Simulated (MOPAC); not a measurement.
# C3H4O2 (SMILES C1=COCO1): PM3

What is the adiabatic ionisation energy of C3H4O2 at PM3? 

The results are computed with MOPAC 23.2.5.

2 further runs of the same task are left out: 2 set aside as unsound or not needed.

## Step 1: Starting point

The species is C3H4O2 (9 atoms), meant as a singlet with charge 0. SMILES: `C1=COCO1`. All atoms were displaced at random from a relaxed shape. The run starts from this shape.

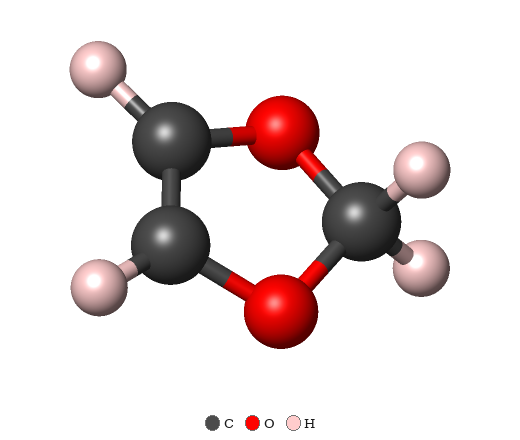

Viewed from a chosen angle; carbon dark grey, oxygen red, hydrogen pink.

## Step 2: A structure relaxation at PM3

The input, run.mop:

```
singlet cycles=300 ef gradients mullik gnorm=0.01 disp pm3 aux(precision=9) threads=1
C3H4O2 optimise

C      0.197776 +1     1.114296 +1    -0.042370 +1
C      0.739684 +1     0.218279 +1    -0.836914 +1
O      0.134174 +1    -0.998095 +1    -0.681735 +1
C     -0.557902 +1    -0.833073 +1     0.547299 +1
O     -0.787482 +1     0.558973 +1     0.721891 +1
H      0.348749 +1     2.175450 +1     0.071967 +1
H      1.490249 +1     0.304813 +1    -1.641598 +1
H     -1.511066 +1    -1.376578 +1     0.472292 +1
H      0.067719 +1    -1.249689 +1     1.375997 +1
```

Launch:

```
$ mopac run.mop
```

run.out:

```text
MOPAC v23.2.5
PM3 CALCULATION RESULTS
[...]
 *  GNORM      - EXIT WHEN GRADIENT NORM DROPS BELOW 0.010
[...]
           Empirical Formula: C3 H4 O2  =     9 atoms
      MOLECULAR POINT GROUP   :   C1
[...]
 CYCLE:     1 TIME:   0.004 TIME LEFT:  2.00D  GRAD.:   140.791 HEAT: -46.53613
[...]
 CYCLE:    35 TIME:   0.000 TIME LEFT:  2.00D  GRAD.:     0.021 HEAT: -53.79561
[...]
     SCF FIELD WAS ACHIEVED
[...]
                              SUM =        -53.79561 KCAL/MOL = FINAL HEAT OF FORMATION
          TOTAL ENERGY            =      -1003.43459 EV
          ELECTRONIC ENERGY       =      -3218.64648 EV
          CORE-CORE REPULSION     =       2215.21189 EV
          COSMO AREA              =         98.55 SQUARE ANGSTROMS
          COSMO VOLUME            =         83.26 CUBIC ANGSTROMS
          GRADIENT NORM           =          0.02053          =       0.00684 PER ATOM
          IONIZATION POTENTIAL    =          9.059245 EV
          HOMO LUMO ENERGIES (EV) =         -9.059  0.928
          NO. OF FILLED LEVELS    =         14
          MOLECULAR WEIGHT        =         72.0634         POINT GROUP:  C2v
[...]
                             CARTESIAN COORDINATES
   1    C        0.168020462     1.164445707    -0.091687882
   2    C        0.714926203     0.252208797    -0.916541434
   3    O        0.265890220    -1.020418379    -0.576626135
   4    C       -0.619700353    -0.869117326     0.536715767
   5    O       -0.664810180     0.531233779     0.826042578
   6    H        0.232064139     2.242933598     0.009667325
   7    H        1.401916156     0.291019932    -1.755614737
   8    H       -1.625700328    -1.227833107     0.266294458
   9    H       -0.224649193    -1.418485375     1.406235389
           Empirical Formula: C3 H4 O2  =     9 atoms
      MOLECULAR POINT GROUP   :   C2v
[...]
              NET ATOMIC CHARGES AND DIPOLE CONTRIBUTIONS
  ATOM NO.   TYPE          CHARGE      No. of ELECS.   s-Pop       p-Pop
    1          C          -0.071906        4.0719     1.19846     2.87345
    2          C          -0.071916        4.0719     1.19846     2.87346
    3          O          -0.224985        6.2250     1.85450     4.37049
    4          C           0.199663        3.8003     1.16210     2.63824
    5          O          -0.224994        6.2250     1.85450     4.37049
    6          H           0.153937        0.8461     0.84606
    7          H           0.153927        0.8461     0.84607
    8          H           0.043129        0.9569     0.95687
    9          H           0.043144        0.9569     0.95686
 DIPOLE           X         Y         Z       TOTAL
 POINT-CHG.     0.357     0.531    -0.351     0.730
 HYBRID        -0.009    -0.013     0.009     0.018
 SUM            0.347     0.518    -0.342     0.711
[...]
 * JOB ENDED NORMALLY *
[...]
```

Run time: 0.1 s. Hardware: 1 thread of Arm Neoverse N1, shared host.

The path in brief:

```tsv
step	energy from the first frame kept (eV)	largest force (eV/Å)
0	0.0000	4.0561
2	-0.1681	1.4417
4	-0.2175	0.4997
6	-0.2366	0.5503
8	-0.2547	0.5277
10	-0.2813	0.4041
12	-0.3019	0.3965
14	-0.3113	0.1593
16	-0.3142	0.0436
18	-0.3147	0.0194
20	-0.3148	0.0083
22	-0.3148	0.0034
24	-0.3148	0.0010
26	-0.3148	0.0006
28	-0.3148	0.0006
30	-0.3148	0.0007
32	-0.3148	0.0005
34	-0.3148	0.0005
```

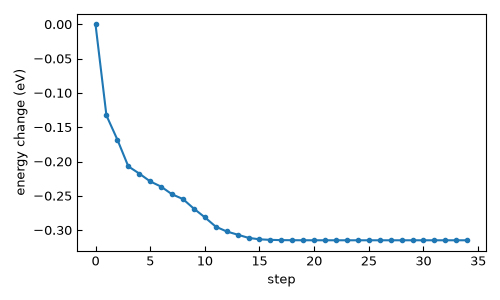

Energy along the run.

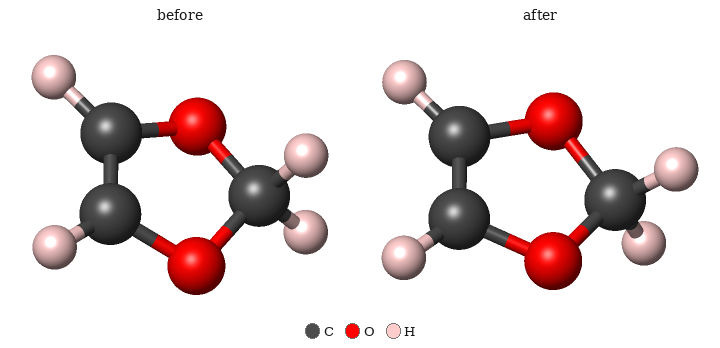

Before and after, at one scale.

After the run. Bond lengths: C1–C2 1.346 Å, C2–O3 1.392 Å, O3–C4 1.431 Å, C1–O5 1.392 Å, C4–O5 1.431 Å, C1–H6 1.085 Å, C2–H7 1.085 Å, C4–H8 1.102 Å, C4–H9 1.102 Å. Some angles: C1–C2–O3 109.8°, C2–C1–O5 109.8°, C2–O3–C4 107.0°, O3–C4–O5 106.3°, C1–O5–C4 107.0°, C1–C2–H7 135.0°, O3–C2–H7 115.2°, C2–C1–H6 135.0°, O5–C1–H6 115.2°, O3–C4–H8 109.9°.

## Step 3: The doublet cation: a structure relaxation at PM3

The input, mol.mop:

```
PM3 GNORM=0.05 CYCLES=300 UHF DOUBLET CHARGE=1 DISP THREADS=1 AUX(PRECISION=6)
C3H4O2

C      0.168020 +1     1.164446 +1    -0.091688 +1
C      0.714926 +1     0.252209 +1    -0.916541 +1
O      0.265890 +1    -1.020418 +1    -0.576626 +1
C     -0.619700 +1    -0.869117 +1     0.536716 +1
O     -0.664810 +1     0.531234 +1     0.826043 +1
H      0.232064 +1     2.242934 +1     0.009667 +1
H      1.401916 +1     0.291020 +1    -1.755615 +1
H     -1.625700 +1    -1.227833 +1     0.266294 +1
H     -0.224649 +1    -1.418485 +1     1.406235 +1
```

Launch:

```
$ mopac mol.mop
```

mol.out:

```text
MOPAC v23.2.5
PM3 CALCULATION RESULTS
[...]
 *  GNORM      - EXIT WHEN GRADIENT NORM DROPS BELOW 0.050
[...]
           Empirical Formula: C3 H4 O2  =     9 atoms
      MOLECULAR POINT GROUP   :   C2v
[...]
 CYCLE:     1 TIME:   0.008 TIME LEFT:  2.00D  GRAD.:   188.017 HEAT:  150.6368
[...]
 CYCLE:    26 TIME:   0.004 TIME LEFT:  2.00D  GRAD.:     0.031 HEAT:  143.2149
[...]
     SCF FIELD WAS ACHIEVED
[...]
                              SUM =        143.21493 KCAL/MOL = FINAL HEAT OF FORMATION
          TOTAL ENERGY            =       -994.89141 EV
          ELECTRONIC ENERGY       =      -3216.19430 EV
          CORE-CORE REPULSION     =       2221.30289 EV
          COSMO AREA              =         98.50 SQUARE ANGSTROMS
          COSMO VOLUME            =         83.15 CUBIC ANGSTROMS
          GRADIENT NORM           =          0.03063          =       0.01021 PER ATOM
          IONIZATION POTENTIAL    =         15.803517 EV
          ALPHA SOMO LUMO (EV)    =        -15.804 -6.662
          BETA  SOMO LUMO (EV)    =        -18.401 -7.988
          NO. OF ALPHA ELECTRONS  =         14
          NO. OF BETA  ELECTRONS  =         13
          MOLECULAR WEIGHT        =         72.0634         POINT GROUP:  Cs
[...]
                             CARTESIAN COORDINATES
   1    C        0.140608605     1.171178744    -0.056612466
   2    C        0.717567215     0.208515353    -0.927211792
   3    O        0.275201267    -0.994445194    -0.584048801
   4    C       -0.624488169    -0.876343041     0.541557426
   5    O       -0.647905308     0.544660583     0.807270275
   6    H        0.222413522     2.262313629     0.025468810
   7    H        1.413417490     0.274210684    -1.773066530
   8    H       -1.636015059    -1.230503448     0.262384443
   9    H       -0.218597263    -1.422823760     1.415202854
           Empirical Formula: C3 H4 O2  =     9 atoms
      MOLECULAR POINT GROUP   :   Cs
[...]
              NET ATOMIC CHARGES AND DIPOLE CONTRIBUTIONS
  ATOM NO.   TYPE          CHARGE      No. of ELECS.   s-Pop       p-Pop
    1          C           0.137916        3.8621     1.23640     2.62569
    2          C           0.137883        3.8621     1.23640     2.62572
    3          O          -0.072422        6.0724     1.83686     4.23556
    4          C           0.172955        3.8270     1.19458     2.63246
    5          O          -0.072445        6.0724     1.83686     4.23559
    6          H           0.210409        0.7896     0.78959
    7          H           0.210398        0.7896     0.78960
    8          H           0.137663        0.8623     0.86234
    9          H           0.137643        0.8624     0.86236
 DIPOLE           X         Y         Z       TOTAL
 POINT-CHG.     0.831     1.236    -0.816     1.698
 HYBRID        -0.003    -0.005     0.003     0.006
 SUM            0.828     1.231    -0.813     1.692
[...]
                    (S**2)  =    0.756216
[...]
 * JOB ENDED NORMALLY *
[...]
```

It took 0.1 s on 1 thread of Arm Neoverse N1, shared host.

The path in brief:

```tsv
step	energy from the first frame kept (eV)	largest force (eV/Å)
0	0.0000	5.0494
2	-0.2784	2.0894
4	-0.3084	1.2236
6	-0.3185	0.3734
8	-0.3205	0.2909
10	-0.3209	0.1938
12	-0.3216	0.0807
14	-0.3218	0.0255
16	-0.3218	0.0087
18	-0.3218	0.0050
20	-0.3218	0.0032
22	-0.3218	0.0024
24	-0.3218	0.0013
25	-0.3218	0.0007
```

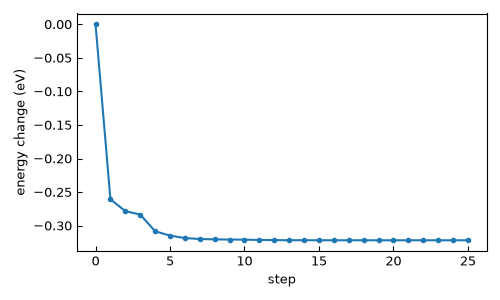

Energy along the run.

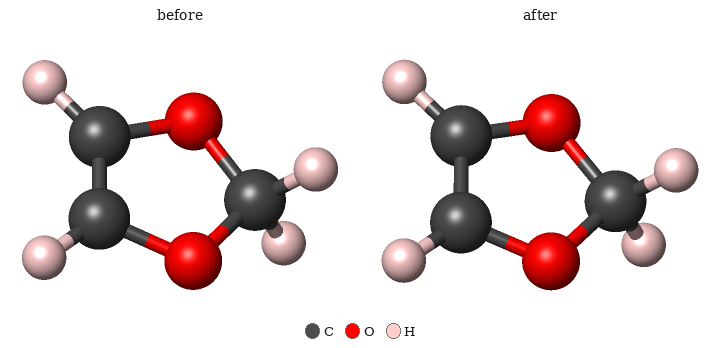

Before and after, at one scale.

After the run. Bond lengths: C1–C2 1.420 Å, C2–O3 1.327 Å, O3–C4 1.446 Å, C1–O5 1.327 Å, C4–O5 1.446 Å, C1–H6 1.097 Å, C2–H7 1.097 Å, C4–H8 1.107 Å, C4–H9 1.108 Å. Some angles: C1–C2–O3 108.7°, C2–C1–O5 108.7°, C2–O3–C4 109.6°, O3–C4–O5 103.5°, C1–O5–C4 109.6°, C1–C2–H7 133.6°, O3–C2–H7 117.7°, C2–C1–H6 133.6°, O5–C1–H6 117.7°, O3–C4–H8 110.2°.

## Step 4: What came out

At PM3:

| quantity | value |
| --- | --- |
| run 1, PM3: total energy at the end | -36.87554 Eh |
| run 1, PM3: dipole moment | 0.71 D |
| run 1, PM3: HOMO energy | -9.06 eV |
| run 1, PM3: LUMO energy | 0.93 eV |
| run 1, PM3: HOMO–LUMO gap | 9.99 eV |
| run 1, PM3: heat of formation | -53.8 kcal/mol |
| doublet cation: total energy at the end | -36.56158 Eh |
| doublet cation: HOMO energy (over α and β) | -15.80 eV |
| doublet cation: LUMO energy (over α and β) | -7.99 eV |
| doublet cation: heat of formation | 143.2 kcal/mol |
| doublet cation: ⟨S²⟩ | 0.756 |
| adiabatic ionisation energy (to the doublet cation, no zero-point term) | 8.543 eV |

In words: The adiabatic ionisation energy (to the doublet cation, no zero-point term) is 8.54 eV (197 kcal/mol). The optimisation (run 1, PM3) took 34 steps and changed the energy by -0.315 eV. The optimisation (doublet cation) took 25 steps and changed the energy by -0.322 eV.
